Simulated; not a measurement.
Consider LiPdF₃.

```
Li Pd F
1.0
     3.42383    0.00000    0.00000
     0.00000    9.14266    0.00000
     0.00000    0.00000    9.13051
Li Pd F
4 4 12
Direct
  0.00000 0.58387 0.25000
  0.50000 0.08387 0.25000
  0.00000 0.41613 0.75000
  0.50000 0.91613 0.75000
  0.00000 0.00000 0.50000
  0.50000 0.50000 0.50000
  0.00000 0.00000 0.00000
  0.50000 0.50000 0.00000
  0.00000 0.99497 0.25000
  0.50000 0.49497 0.25000
  0.00000 0.00503 0.75000
  0.50000 0.50503 0.75000
  0.00000 0.62554 0.45224
  0.50000 0.12554 0.45224
  0.00000 0.37446 0.54776
  0.50000 0.87446 0.54776
  0.00000 0.62554 0.04776
  0.50000 0.12554 0.04776
  0.00000 0.37446 0.95224
  0.50000 0.87446 0.95224
```

Space group Cmcm; a cell that goes back to a database of computed crystals (as listed there, or changed since), not necessarily the ambient phase; started from the NaFeF3-63 prototype, which need not be the ambient phase.

These are results of an electronic-structure code, DFT, PBEsol, plane waves, PAW, not measurements.

> Predict the valence pseudo-density and electron localisation function between the atoms.

Li–F (1.89 Å): ρ is about 0.38 e/Å³ halfway; the ELF peaks at about 0.85 in the valence shell of F, 0.7 Å from its nucleus, and falls to about 0 next to Li; a largely ionic contact.
Pd–F (2.28 Å): the density is about 0.39 e/Å³ at the midpoint; the ELF is about 0.10 at the midpoint (no shared electron pair shows on this line).

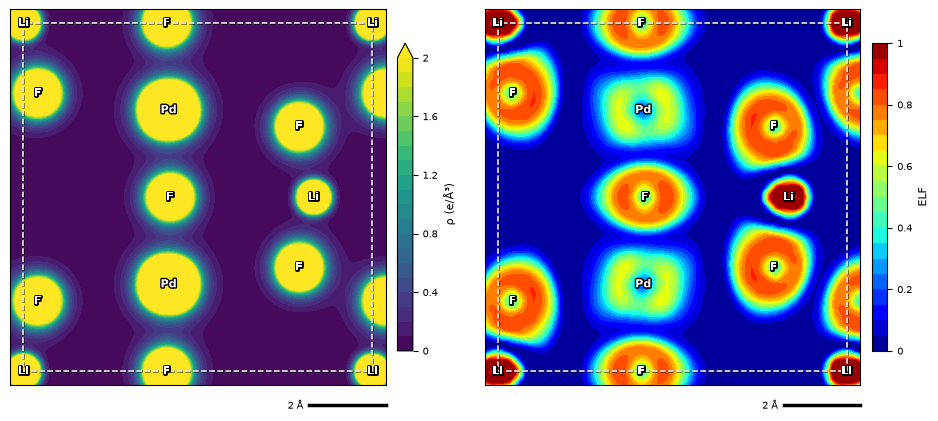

Computed valence pseudo-density and electron localisation function on the (100) plane of the conventional cell, in this order. 

Core electrons are frozen (PAW), and the valence fields are smoothed inside the atomic spheres.

The PBEsol relaxation behind this (10 atoms in its input) needed 4.7 min (wall time) on 4 threads of Arm Neoverse V1, with a peak memory of 0.77 GiB. Command: `dft run input.yaml --threads 4 --pin off --max-ram 4608MiB --backend cpu --events-out ev --progress --plain --runs-dir out`. The host was shared with other jobs. The program was a development build.
